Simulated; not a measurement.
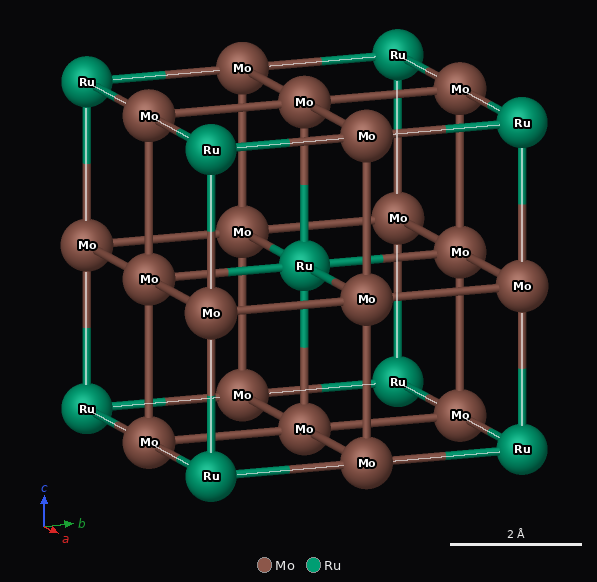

The figure gives a ball-and-stick picture of the atoms, viewed slightly off an axis. One conventional unit cell is framed, with atoms on its boundary repeated. Cell: a = 5.15 Å, b = 5.15 Å, c = 5.15 Å, α = 90.00°, β = 90.00°, γ = 90.00°.

The structure comes from a structure type filled with these elements by a generator (whether the compound takes this form wasn't checked). Earlier steps of the study, as a rule a relaxation of our own, may have changed the cell and positions, so they can lie some per cent off the listed ones. It was run through an electronic-structure code as a DFT input.

Q: Notes on the structure:

A: The structure is one of Mo₃Ru. It belongs to space group Im-3m (No. 229) and has a body-centred cubic lattice. The cell has 8 atoms, namely 6 Mo, 2 Ru. Around each Mo lie four Mo and two Ru in an octahedral arrangement (about 2.6 Å to Mo, 2.6 Å to Ru). The neighbours of Ru are six Mo in an octahedral arrangement at about 2.6 Å. The bonds build a three-dimensional framework.

Calculation details: unnamed code, DFT PBE, scalar-relativistic, plane waves, PAW; wavefunction cutoff 420 eV, k-points about 0.14 Å⁻¹ apart, Gaussian smearing of 0.1 eV, no spin polarisation.

Q: What is the electronic character?

A: A metal: bands cross the Fermi level.

Q: Predict the Bader charges.

A: Mo +0.25 e; Ru -0.74 e.

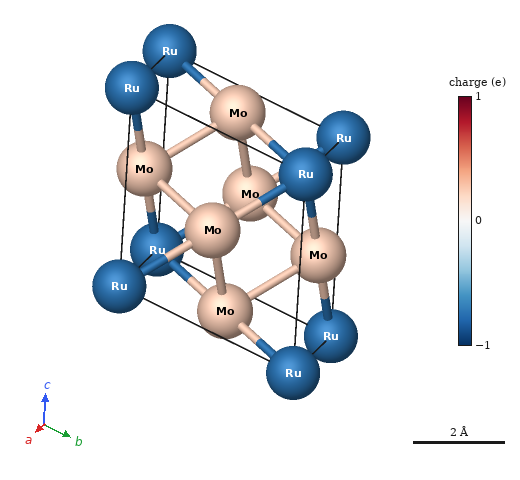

The atoms coloured by those charges. The run's cell of 4 atoms is drawn, so axes and origin can differ from the first picture.

Q: Is the structure relaxed at this level of theory?

A: Yes. All forces vanish to within 0.01 eV/Å. The pressure is 0.0 GPa, close to zero.

The PBE single point behind this (4 atoms in its input) needed 2.4 min of wall time on one thread of Intel Xeon at 2.5 GHz (Skylake/Cascade Lake), with a peak memory of 0.49 GiB. Command: `dft run input.yaml --threads 1 --pin off --max-ram 2560MiB --backend cpu --events-out ev --progress --plain --runs-dir out`. The host was shared with other jobs. The program was a development build.
